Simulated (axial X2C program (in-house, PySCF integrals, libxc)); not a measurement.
# RhLi⁺: relativistic diatomic calculation

RhLi⁺, single determinant with M_S = 3/2 and |Λ| = 2 (not the lowest found). Computed at this level: PBE0, spin-free X2C-1e, Rh dyall-cv3z, Li dyall-cv3z (cores contracted) (axial X2C program (in-house, PySCF integrals, libxc)).

### Input
```
{"zs": [45, 3], "q": 1, "bas": ["dyall-cv3z", "dyall-cv3z"], "levels": ["PBE0", "HF", "B97-3"], "cc": true, "r0": 2.58, "thr": -2.0, "nmax": 90, "npts": 10, "nst": 2, "ntry": 6}
```

The line is the task of a batch: nuclear charges, charge, bases, the levels to run, a first guess of the distance and further settings. This report covers PBE0 without spin-orbit coupling. The log is that of the reference distance 2.731 Å.

Hardware: 1 thread of Arm Neoverse N1, 24 GiB of memory available, shared host.

Launched within a batch (the task file carries these settings):
```bash
python <driver script> task.json out
```

### Log
```
spin-free X2C-1e  PBE0
basis functions 191  fitting functions 857  grid points 5085
iter        total energy     max residual
   1      -4789.225555295     5.23e+00
   2      -4790.610905702     3.10e-02
   3      -4790.596035783     4.80e-02
   4      -4790.624831007     3.72e-03
   5      -4790.624958643     1.32e-03
   6      -4790.624971952     1.99e-04
   7      -4790.624972477     2.25e-05
   8      -4790.624972493     3.36e-06
   9      -4790.624972494     7.20e-07
converged
one-electron -6648.04388026  Coulomb 1972.62452698  exact exchange -34.80714833  xc functional -106.55699284  nuclear repulsion 26.15852196
```

### The points of the curve

```csv
R (Å),E (hartree),"dipole (D; origin at the first atom, positive when the second is positive)",highest filled (eV),lowest empty (eV)
2.376,−4790.617868,7.16,−11.32,−8.84
2.485,−4790.621293,7.61,−11.20,−8.68
2.567,−4790.623038,7.95,−11.11,−8.57
2.649,−4790.624242,8.30,−11.02,−8.45
2.731,−4790.624972,8.65,−10.92,−8.34
2.827,−4790.625366,9.06,−10.80,−8.22
2.922,−4790.625368,9.48,−10.69,−8.09
3.045,−4790.624912,10.03,−10.54,−7.94
3.195,−4790.623884,10.72,−10.35,−7.77
```

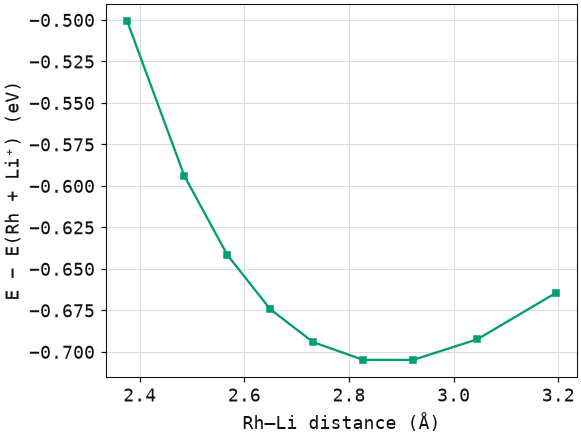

Figure 1. Energy at 9 bond lengths, for one set of occupations held fixed; the line joins the points. A polynomial of degree 6 through 8 points gives rₑ = 2.874 Å, ωₑ = 207.7 cm⁻¹, ωₑxₑ = −0.33 cm⁻¹ and Bₑ = 0.3106 cm⁻¹. The minimum lies 0.71 eV below Rh + Li⁺, each computed as one determinant at the same level.

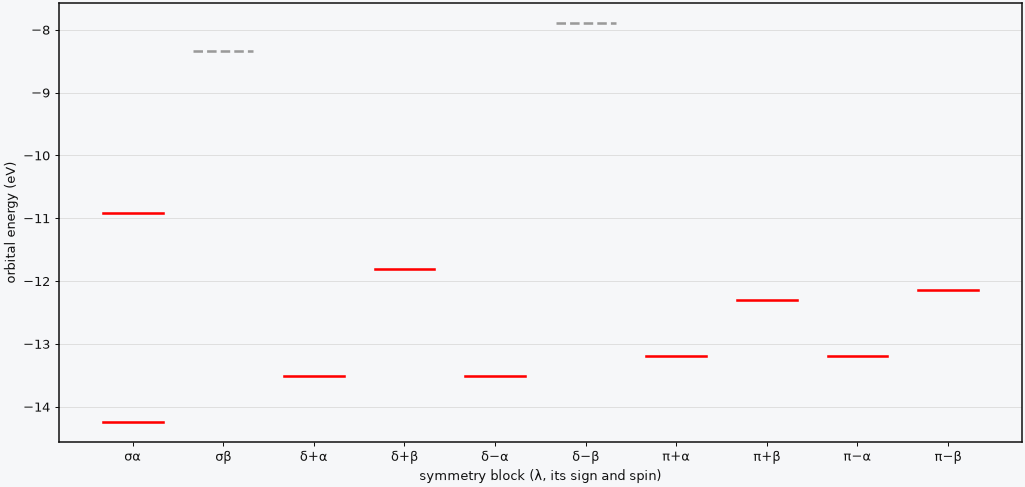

Figure 2. Orbital energies near the frontier at 2.73 Å, filled (solid) and empty (dashed); a label such as π−α means λ = −1 and α spin. The highest filled orbital (σα; 55 % Rh s, 19 % Li s) lies at −10.92 eV, the lowest empty one (σβ; 46 % Rh d, 25 % Rh s) at −8.34 eV.

### Key numbers

- outcome: converged
- bond length rₑ: 2.874 Å
- ωₑ: 207.7 cm⁻¹
- energy at the minimum: −4790.62541 hartree
- depth below the fragments: 0.71 eV
- largest ⟨S²⟩ along the curve: 3.75
- wall time: 5.5 s
- peak memory: 0.59 GiB

### Remarks

Limits: 9 of the 10 points asked for were kept.
